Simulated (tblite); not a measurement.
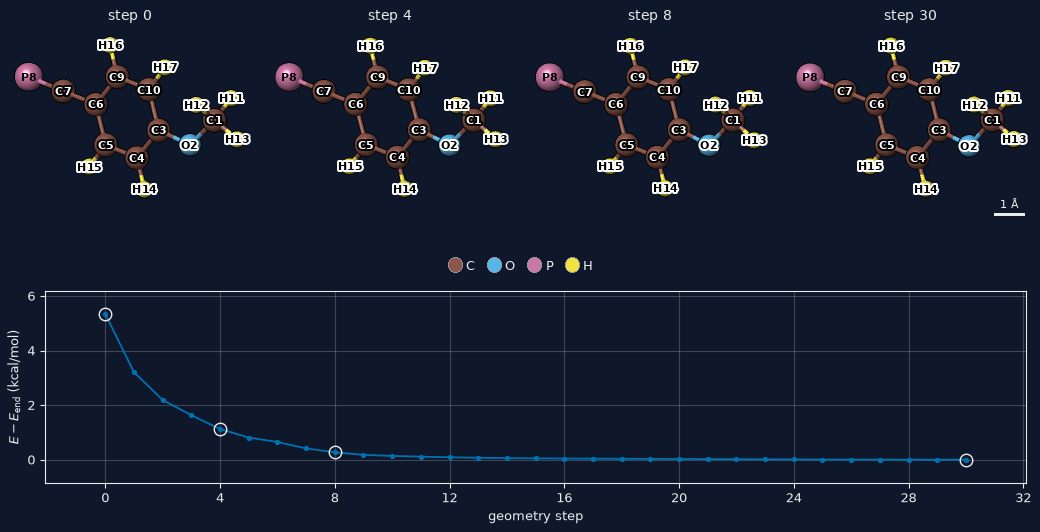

Frames of a relaxation of C$_{8}$H$_{7}$OP, marked on the history of the run. A ball-and-stick model, seen from a free direction.

These are results of GFN2-xTB geometry optimisation, gas phase (tblite 0.8.0), not measurements. 

Question: What happens along the run?

Answer: The atom that moves furthest after the best rigid fit is H13 (0.13 Å). By element the largest moves are H 0.13 Å, C 0.09 Å, O 0.06 Å, P 0.06 Å. Some distances before and after: O2–C3 1.417 → 1.360 Å, C6–C7 1.445 → 1.399 Å, C1–H13 1.117 → 1.089 Å, C9–C10 1.407 → 1.380 Å. Bond angles that change, for instance: C1–O2–C3 124.5° → 118.8°, O2–C1–H13 109.4° → 105.7°, O2–C3–C10 121.5° → 125.1°. Over 30 geometry steps the energy falls by 5.34 kcal/mol. The run took 0.22 s on 1 thread of Arm Neoverse V1, on a shared host. From step 0 to 4: H13 moves most (0.07 Å), energy −4.21 kcal/mol. From step 4 to 8: H13 moves most (0.08 Å), energy −0.86 kcal/mol. From step 8 to 30: H12 moves most (0.06 Å), energy −0.27 kcal/mol.

```json
{"step": "0", "E − E(0), kcal/mol": "0.00"}
{"step": "1", "E − E(0), kcal/mol": "-2.13"}
{"step": "2", "E − E(0), kcal/mol": "-3.15"}
{"step": "3", "E − E(0), kcal/mol": "-3.70"}
{"step": "4", "E − E(0), kcal/mol": "-4.21"}
{"step": "5", "E − E(0), kcal/mol": "-4.52"}
{"step": "6", "E − E(0), kcal/mol": "-4.69"}
{"step": "7", "E − E(0), kcal/mol": "-4.92"}
{"step": "8", "E − E(0), kcal/mol": "-5.07"}
{"step": "9", "E − E(0), kcal/mol": "-5.16"}
{"step": "10", "E − E(0), kcal/mol": "-5.20"}
{"step": "11", "E − E(0), kcal/mol": "-5.23"}
{"step": "12", "E − E(0), kcal/mol": "-5.25"}
{"step": "13", "E − E(0), kcal/mol": "-5.27"}
{"step": "14", "E − E(0), kcal/mol": "-5.28"}
{"step": "15", "E − E(0), kcal/mol": "-5.29"}
{"step": "16", "E − E(0), kcal/mol": "-5.29"}
{"step": "17", "E − E(0), kcal/mol": "-5.30"}
{"step": "18", "E − E(0), kcal/mol": "-5.30"}
{"step": "19", "E − E(0), kcal/mol": "-5.31"}
{"step": "21", "E − E(0), kcal/mol": "-5.31"}
{"step": "22", "E − E(0), kcal/mol": "-5.32"}
{"step": "23", "E − E(0), kcal/mol": "-5.32"}
{"step": "24", "E − E(0), kcal/mol": "-5.33"}
{"step": "25", "E − E(0), kcal/mol": "-5.33"}
{"step": "26", "E − E(0), kcal/mol": "-5.33"}
{"step": "27", "E − E(0), kcal/mol": "-5.33"}
{"step": "28", "E − E(0), kcal/mol": "-5.33"}
{"step": "29", "E − E(0), kcal/mol": "-5.34"}
{"step": "30", "E − E(0), kcal/mol": "-5.34"}
```
